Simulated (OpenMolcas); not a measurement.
**doublet LiOH+, step by step**

Aim: a single-point energy (ROHF/STO-3G), then the energy (CASSCF(7,9)/STO-3G), then a single-point energy (CASPT2(7,9)/STO-3G), then the energy, then the energy (SC-NEVPT2(7,9)/STO-3G), then the energy, then a single-point energy (MC-PDFT[tPBE](7,9)/STO-3G) of doublet LiOH+. 

Program for the calculation: OpenMolcas 26.06.

**1. The system as given**

The species is LiOH+ (3 atoms), meant as a doublet with charge +1. As SMILES of the parent species, `[Li][OH]`. Geometry: a GFN2-xTB relaxation, a rough one for these elements and not checked as a minimum. That shape belongs to the parent species and isn't relaxed for this state.

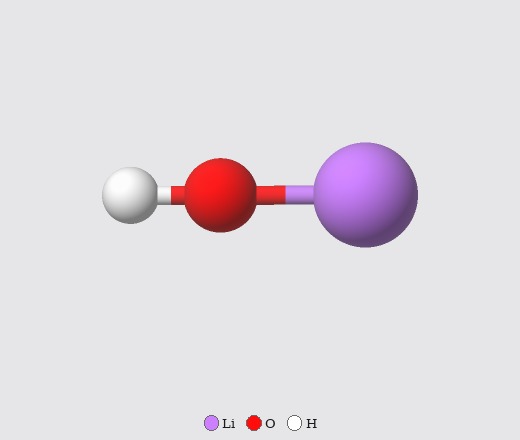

Viewed from a chosen angle; lithium purple, oxygen red, hydrogen white.

**2. The energy at ROHF/STO-3G (run 1)**

The input, step1.inp:

```
&GATEWAY
  BasLib=$CurrDir
  Coord
  3
  angstrom
  Li       0.946120       0.730610       0.589190
  O       -0.135800      -0.106190      -0.084710
  H       -0.810320      -0.624420      -0.504480
  Basis=STO-3G
  Group=NoSym

&SEWARD

&SCF
  UHF
  Charge=1
  Spin=2
  PrOrbitals=1 1

&RASSCF
  FileOrb=$Project.UnaOrb
  Spin=2
  Nactel=1 0 0
  Inactive=5
  Ras2=1
  OutOrbitals=Canonical
  OrbListing=Nothing
```

The basis set STO-3G is read from a file made from the Basis Set Exchange's data (not shown).

Run with:

```bash
export MOLCAS_MEM=1860
pymolcas step1.inp > step1.log
```

The log of the run (excerpt; [...] marks lines left out):

```text
--- Start Module: gateway ---
[...]
--- Stop Module: gateway /rc=_RC_ALL_IS_WELL_ ---
[...]
      Basis functions           11
[...]
--- Start Module: scf ---
[...]
       Convergence after  17 Iterations
[...]
::    Total SCF energy                                -81.5792469232
[...]
      Total spin, S                                     0.5021143009
[...]
--- Stop Module: scf /rc=_RC_ALL_IS_WELL_ ---
--- Start Module: rasscf ---
[...]
      Number of active orbitals                  1
[...]
      Spin quantum number                      0.5
[...]
      Active orbitals                            1
[...]
      Number of CSFs                             1
[...]
      Number of root(s) required                 1
[...]
      Convergence after  5 iterations
[...]
      printout of CI-coefficients larger than  0.05 for root  1
      energy=     -81.577701
      conf/sym  1     Coeff  Weight
             1  u   1.00000 1.00000
      Natural orbitals and occupation numbers for root  1
      sym 1:   1.000000
      ************************************************************************************************************************
      *                                                    Final results                                                     *
[...]
::    RASSCF root number  1 Total energy:    -81.57770116
[...]
      Total electronic charge=   11.000000
      Total            charge=    1.000000
[...]
      Dipole Moment (debye):
      Origin of the operator (angstrom)=    0.1519    0.1165    0.0945
                   X=  1.5966E+00               Y=  1.2416E+00               Z=  9.9521E-01           Total=  2.2541E+00
      Center of Charge (angstrom)
[...]
--- Stop Module: rasscf /rc=_RC_ALL_IS_WELL_ ---
[...]
```

It took 1.4 s on 1 thread of Intel Xeon 6975P-C (Granite Rapids), shared host; peak memory 0.37 GiB.

**3. The energy at CASSCF(7,9)/STO-3G (run 2)**

The input, step2.inp:

```
* HLiO CASSCF

&gateway
  baslib=$CurrDir
  coord
  3
  angstrom
  Li       0.946120       0.730610       0.589190
  O       -0.135800      -0.106190      -0.084710
  H       -0.810320      -0.624420      -0.504480
  basis=STO-3G
  group=NoSym

&seward

&rasscf
  fileorb=$CurrDir/step1.RasOrb
  spin=2
  nactel=7 0 0
  inactive=2
  ras2=9
  orblisting=Nothing
  orbappear=Compact
```

The basis set STO-3G is read from a file made from the Basis Set Exchange's data (not shown).

Run with:

```bash
export MOLCAS_MEM=1860
pymolcas step2.inp > step2.log
```

The log of the run (excerpt; [...] marks lines left out):

```text
--- Start Module: gateway ---
[...]
--- Stop Module: gateway /rc=_RC_ALL_IS_WELL_ ---
--- Start Module: seward ---
[...]
      Basis functions           11
--- Stop Module: seward /rc=_RC_ALL_IS_WELL_ ---
--- Start Module: rasscf ---
[...]
      Number of active orbitals                  9
[...]
      Spin quantum number                      0.5
[...]
      Active orbitals                            9
[...]
      Number of CSFs                          6048
[...]
      Number of root(s) required                 1
[...]
      Convergence after  5 iterations
[...]
      printout of CI-coefficients larger than  0.05 for root  1
      energy=     -81.611549
      conf/sym  111111111     Coeff  Weight
             1  222u00000  -0.99019 0.98047
           532  202u00002  -0.08879 0.00788
      Natural orbitals and occupation numbers for root  1
      sym 1:   1.994362   1.978668   1.993130   0.998856   0.000002   0.005926   0.001815   0.005375   0.021868
      ************************************************************************************************************************
      *                                                    Final results                                                     *
[...]
::    RASSCF root number  1 Total energy:    -81.61154887
[...]
      Total electronic charge=   11.000000
      Total            charge=    1.000000
[...]
      Dipole Moment (debye):
      Origin of the operator (angstrom)=    0.1519    0.1165    0.0945
                   X=  1.4936E+00               Y=  1.1613E+00               Z=  9.3100E-01           Total=  2.1086E+00
      Center of Charge (angstrom)
[...]
--- Stop Module: rasscf /rc=_RC_ALL_IS_WELL_ ---
[...]
```

It took 1.1 s on 1 thread of Intel Xeon 6975P-C (Granite Rapids), shared host; peak memory 0.37 GiB.

**4. A single-point energy at CASPT2(7,9)/STO-3G (run 3)**

The input, step3.input:

```
* HLiO CASPT2

&GATEWAY
  BasLib = $CurrDir
  Coord
  3
  angstrom
  Li       0.946120       0.730610       0.589190
  O       -0.135800      -0.106190      -0.084710
  H       -0.810320      -0.624420      -0.504480
  Basis = STO-3G
  Group = NoSym

&SEWARD

&RASSCF
  FileOrb = $CurrDir/step2.RasOrb
  Spin = 2
  Nactel = 7 0 0
  Inactive = 2
  Ras2 = 9
  OrbListing = Nothing
  OrbAppear = Compact

&CASPT2
  IPEA = 0.25
  Imaginary = 0.1
  Frozen = 1
```

The basis set STO-3G is read from a file made from the Basis Set Exchange's data (not shown).

Run with:

```bash
export MOLCAS_MEM=1860
pymolcas step3.input > step3.log
```

The log of the run (excerpt; [...] marks lines left out):

```text
--- Start Module: gateway ---
[...]
--- Stop Module: gateway /rc=_RC_ALL_IS_WELL_ ---
[...]
      Basis functions           11
[...]
--- Start Module: rasscf ---
[...]
      Number of active orbitals                  9
[...]
      Spin quantum number                      0.5
[...]
      Active orbitals                            9
[...]
      Number of CSFs                          6048
[...]
      Number of root(s) required                 1
[...]
      Convergence after  5 iterations
[...]
      printout of CI-coefficients larger than  0.05 for root  1
      energy=     -81.611549
      conf/sym  111111111     Coeff  Weight
             2  22u200000   0.99019 0.98047
           660  20u200002   0.08879 0.00788
      Natural orbitals and occupation numbers for root  1
      sym 1:   1.994361   1.978668   0.998856   1.993130   0.000002   0.001815   0.005925   0.005375   0.021868
      ************************************************************************************************************************
      *                                                    Final results                                                     *
[...]
::    RASSCF root number  1 Total energy:    -81.61154883
[...]
      Total electronic charge=   11.000000
      Total            charge=    1.000000
[...]
      Dipole Moment (debye):
      Origin of the operator (angstrom)=    0.1519    0.1165    0.0945
                   X=  1.4936E+00               Y=  1.1614E+00               Z=  9.3099E-01           Total=  2.1086E+00
      Center of Charge (angstrom)
[...]
--- Stop Module: rasscf /rc=_RC_ALL_IS_WELL_ ---
--- Start Module: caspt2 ---
[...]
 ###    WARNING: User changed nr of frozen orbitals.                         ###
 ###############################################################################
[...]
      E2 (Variational):          -0.0002452338
      Total energy:             -81.6117940681
[...]
      Reference weight:           0.99995
[...]
::    CASPT2 Root  1     Total energy:    -81.61179407
[...]
--- Stop Module: caspt2 /rc=_RC_ALL_IS_WELL_ ---
[...]
```

Run time: 2.1 s. Hardware: 1 thread of Intel Xeon 6975P-C (Granite Rapids), shared host; peak memory 0.37 GiB.

**5. The energy at CASPT2[IPEA 0](7,9)/STO-3G (run 4)**

The input, step4.input:

```
* HLiO CASPT2
&gateway
baslib = $CurrDir
coord
3
angstrom
Li       0.946120       0.730610       0.589190
O       -0.135800      -0.106190      -0.084710
H       -0.810320      -0.624420      -0.504480
basis = STO-3G
group = NoSym
&seward
&rasscf
fileorb = $CurrDir/step2.RasOrb
spin = 2
nactel = 7 0 0
inactive = 2
ras2 = 9
orblisting = Nothing
orbappear = Compact
&caspt2
ipea = 0
imaginary = 0.1
frozen = 1
```

The basis set STO-3G is read from a file made from the Basis Set Exchange's data (not shown).

Run with:

```bash
export MOLCAS_MEM=1860
pymolcas step4.input > step4.log
```

The log of the run (excerpt; [...] marks lines left out):

```text
--- Start Module: gateway ---
[...]
--- Stop Module: gateway /rc=_RC_ALL_IS_WELL_ ---
[...]
      Basis functions           11
[...]
--- Start Module: rasscf ---
[...]
      Number of active orbitals                  9
[...]
      Spin quantum number                      0.5
[...]
      Active orbitals                            9
[...]
      Number of CSFs                          6048
[...]
      Number of root(s) required                 1
[...]
      Convergence after  5 iterations
[...]
      printout of CI-coefficients larger than  0.05 for root  1
      energy=     -81.611549
      conf/sym  111111111     Coeff  Weight
             2  22u200000   0.99019 0.98047
           660  20u200002   0.08879 0.00788
      Natural orbitals and occupation numbers for root  1
      sym 1:   1.994361   1.978668   0.998856   1.993130   0.000002   0.001815   0.005925   0.005375   0.021868
      ************************************************************************************************************************
      *                                                    Final results                                                     *
[...]
::    RASSCF root number  1 Total energy:    -81.61154883
[...]
      Total electronic charge=   11.000000
      Total            charge=    1.000000
[...]
      Dipole Moment (debye):
      Origin of the operator (angstrom)=    0.1519    0.1165    0.0945
                   X=  1.4936E+00               Y=  1.1614E+00               Z=  9.3099E-01           Total=  2.1086E+00
      Center of Charge (angstrom)
[...]
--- Stop Module: rasscf /rc=_RC_ALL_IS_WELL_ ---
--- Start Module: caspt2 ---
[...]
 ###    WARNING: User changed nr of frozen orbitals.                         ###
 ###############################################################################
[...]
      E2 (Variational):          -0.0002462764
      Total energy:             -81.6117951106
[...]
      Reference weight:           0.99995
[...]
::    CASPT2 Root  1     Total energy:    -81.61179511
[...]
--- Stop Module: caspt2 /rc=_RC_ALL_IS_WELL_ ---
[...]
```

It took 2.1 s on 1 thread of Intel Xeon 6975P-C (Granite Rapids), shared host; peak memory 0.37 GiB.

**6. The energy at SC-NEVPT2(7,9)/STO-3G (run 5)**

The input, step5.input:

```
&GATEWAY
 BasLib=$CurrDir
 Coord
 3
 angstrom
 Li       0.946120       0.730610       0.589190
 O       -0.135800      -0.106190      -0.084710
 H       -0.810320      -0.624420      -0.504480
 Basis=STO-3G
 Group=NoSym

&SEWARD

&RASSCF
 FileOrb=$CurrDir/step2.RasOrb
 Spin=2
 Nactel=7 0 0
 Inactive=2
 Ras2=9
 OrbListing=Nothing
 OrbAppear=Compact

&CASPT2
 SC-NEVPT2
 Frozen=1
```

The basis set STO-3G is read from a file made from the Basis Set Exchange's data (not shown).

Run with:

```bash
export MOLCAS_MEM=1860
pymolcas step5.input > step5.log
```

The log of the run (excerpt; [...] marks lines left out):

```text
--- Start Module: gateway ---
[...]
--- Stop Module: gateway /rc=_RC_ALL_IS_WELL_ ---
[...]
      Basis functions           11
[...]
--- Start Module: rasscf ---
[...]
      Number of active orbitals                  9
[...]
      Spin quantum number                      0.5
[...]
      Active orbitals                            9
[...]
      Number of CSFs                          6048
[...]
      Number of root(s) required                 1
[...]
      Convergence after  5 iterations
[...]
      printout of CI-coefficients larger than  0.05 for root  1
      energy=     -81.611549
      conf/sym  111111111     Coeff  Weight
             2  22u200000   0.99019 0.98047
           660  20u200002   0.08879 0.00788
      Natural orbitals and occupation numbers for root  1
      sym 1:   1.994361   1.978668   0.998856   1.993130   0.000002   0.001815   0.005925   0.005375   0.021868
      ************************************************************************************************************************
      *                                                    Final results                                                     *
[...]
::    RASSCF root number  1 Total energy:    -81.61154883
[...]
      Total electronic charge=   11.000000
      Total            charge=    1.000000
[...]
      Dipole Moment (debye):
      Origin of the operator (angstrom)=    0.1519    0.1165    0.0945
                   X=  1.4936E+00               Y=  1.1614E+00               Z=  9.3099E-01           Total=  2.1086E+00
      Center of Charge (angstrom)
[...]
--- Stop Module: rasscf /rc=_RC_ALL_IS_WELL_ ---
--- Start Module: caspt2 ---
[...]
 ###    WARNING: User changed nr of frozen orbitals.                         ###
 ###############################################################################
[...]
      E2 (Variational):          -0.0002403238
[...]
      E2 (Variational):          -0.0002391881
      Total energy:             -81.6117880223
[...]
      Reference weight:           0.99995
[...]
::    SC-NEVPT2 Root  1     Total energy:    -81.61178802
[...]
--- Stop Module: caspt2 /rc=_RC_ALL_IS_WELL_ ---
[...]
```

Wall time 3.3 s (1 thread of Intel Xeon 6975P-C (Granite Rapids), shared host); peak memory 0.37 GiB.

**7. The energy at PC-NEVPT2(7,9)/STO-3G (run 6)**

The input, step6.input:

```
&GATEWAY
BasLib
$CurrDir
Coord
3
angstrom
Li       0.946120       0.730610       0.589190
O       -0.135800      -0.106190      -0.084710
H       -0.810320      -0.624420      -0.504480
Basis
STO-3G
Group
NoSym
&SEWARD
&RASSCF
FileOrb
$CurrDir/step2.RasOrb
Spin
2
Nactel
7 0 0
Inactive
2
Ras2
9
OrbListing
Nothing
OrbAppear
Compact
&CASPT2
PC-NEVPT2
Frozen
1
```

The basis set STO-3G is read from a file made from the Basis Set Exchange's data (not shown).

Run with:

```bash
export MOLCAS_MEM=1860
pymolcas step6.input > step6.log
```

The log of the run (excerpt; [...] marks lines left out):

```text
--- Start Module: gateway ---
[...]
--- Stop Module: gateway /rc=_RC_ALL_IS_WELL_ ---
[...]
      Basis functions           11
[...]
--- Start Module: rasscf ---
[...]
      Number of active orbitals                  9
[...]
      Spin quantum number                      0.5
[...]
      Active orbitals                            9
[...]
      Number of CSFs                          6048
[...]
      Number of root(s) required                 1
[...]
      Convergence after  5 iterations
[...]
      printout of CI-coefficients larger than  0.05 for root  1
      energy=     -81.611549
      conf/sym  111111111     Coeff  Weight
             2  22u200000   0.99019 0.98047
           660  20u200002   0.08879 0.00788
      Natural orbitals and occupation numbers for root  1
      sym 1:   1.994361   1.978668   0.998856   1.993130   0.000002   0.001815   0.005925   0.005375   0.021868
      ************************************************************************************************************************
      *                                                    Final results                                                     *
[...]
::    RASSCF root number  1 Total energy:    -81.61154883
[...]
      Total electronic charge=   11.000000
      Total            charge=    1.000000
[...]
      Dipole Moment (debye):
      Origin of the operator (angstrom)=    0.1519    0.1165    0.0945
                   X=  1.4936E+00               Y=  1.1614E+00               Z=  9.3099E-01           Total=  2.1086E+00
      Center of Charge (angstrom)
[...]
--- Stop Module: rasscf /rc=_RC_ALL_IS_WELL_ ---
--- Start Module: caspt2 ---
[...]
 ###    WARNING: User changed nr of frozen orbitals.                         ###
 ###############################################################################
[...]
      E2 (Variational):          -0.0002403238
[...]
      E2 (Variational):          -0.0002391881
      Total energy:             -81.6117880223
[...]
      Reference weight:           0.99995
[...]
::    PC-NEVPT2 Root  1     Total energy:    -81.61178916
[...]
--- Stop Module: caspt2 /rc=_RC_ALL_IS_WELL_ ---
[...]
```

It took 3.3 s on 1 thread of Intel Xeon 6975P-C (Granite Rapids), shared host; peak memory 0.37 GiB.

**8. A single-point energy at MC-PDFT[tPBE](7,9)/STO-3G (run 7)**

The input, step7.inp:

```
>>> EXPORT MOLCAS_PRINT=2

&GATEWAY
  BASLIB = $CurrDir
  COORD
  3
  angstrom
  Li       0.946120       0.730610       0.589190
  O       -0.135800      -0.106190      -0.084710
  H       -0.810320      -0.624420      -0.504480
  BASIS = STO-3G
  GROUP = NoSym

&SEWARD

&RASSCF
  FILEORB = $CurrDir/step2.RasOrb
  SPIN = 2
  NACTEL = 7 0 0
  INACTIVE = 2
  RAS2 = 9
  ORBLISTING = Nothing
  ORBAPPEAR = Compact

&MCPDFT
  KSDFT = T:PBE
```

The basis set STO-3G is read from a file made from the Basis Set Exchange's data (not shown).

Run with:

```bash
export MOLCAS_MEM=1860
pymolcas step7.inp > step7.log
```

The log of the run (excerpt; [...] marks lines left out):

```text
--- Start Module: gateway ---
[...]
--- Stop Module: gateway /rc=_RC_ALL_IS_WELL_ ---
[...]
      Basis functions           11
[...]
--- Start Module: rasscf ---
[...]
      Number of active orbitals                  9
[...]
      Spin quantum number                      0.5
[...]
      Active orbitals                            9
[...]
      Number of CSFs                          6048
[...]
      Number of root(s) required                 1
[...]
      Convergence after  5 iterations
[...]
      printout of CI-coefficients larger than  0.05 for root  1
      energy=     -81.611549
      conf/sym  111111111     Coeff  Weight
             2  22u200000   0.99019 0.98047
           660  20u200002   0.08879 0.00788
      Natural orbitals and occupation numbers for root  1
      sym 1:   1.994361   1.978668   0.998856   1.993130   0.000002   0.001815   0.005925   0.005375   0.021868
      ************************************************************************************************************************
      *                                                    Final results                                                     *
[...]
::    RASSCF root number  1 Total energy:    -81.61154883
[...]
      Total electronic charge=   11.000000
      Total            charge=    1.000000
[...]
      Dipole Moment (debye):
      Origin of the operator (angstrom)=    0.1519    0.1165    0.0945
                   X=  1.4936E+00               Y=  1.1614E+00               Z=  9.3099E-01           Total=  2.1086E+00
      Center of Charge (angstrom)
[...]
--- Stop Module: rasscf /rc=_RC_ALL_IS_WELL_ ---
--- Start Module: mcpdft ---
[...]
 ###    WARNING: Deprecation warning: KSDF should be replaced                ###
 ###    with FUNC keyword                                                    ###
 ###############################################################################
[...]
::    MCPDFT root number  1 Total energy:    -81.80522093
--- Stop Module: mcpdft /rc=_RC_ALL_IS_WELL_ ---
[...]
```

Wall time 1.4 s (1 thread of Intel Xeon 6975P-C (Granite Rapids), shared host); peak memory 0.37 GiB.

**9. Results**

| quantity | value |
| --- | --- |
| run 1, ROHF/STO-3G: total energy | -81.57770 Eh |
| run 2, CASSCF(7,9)/STO-3G: total energy | -81.61155 Eh |
| run 3, CASPT2(7,9)/STO-3G: total energy | -81.61179 Eh |
| run 4, CASPT2[IPEA 0](7,9)/STO-3G: total energy | -81.61180 Eh |
| run 5, SC-NEVPT2(7,9)/STO-3G: total energy | -81.61179 Eh |
| run 6, PC-NEVPT2(7,9)/STO-3G: total energy | -81.61179 Eh |
| run 7, MC-PDFT[tPBE](7,9)/STO-3G: total energy | -81.80522 Eh |

In words: Mulliken charges (run 2, CASSCF(7,9)/STO-3G) run from -0.04 on O2 to +0.71 on Li1; they depend strongly on the basis. Mulliken charges (run 4, CASPT2[IPEA 0](7,9)/STO-3G) of the CASSCF density run from -0.04 on O2 to +0.71 on Li1. Mulliken charges (run 7, MC-PDFT[tPBE](7,9)/STO-3G) of the CASSCF density run from -0.04 on O2 to +0.71 on Li1; they depend strongly on the basis.
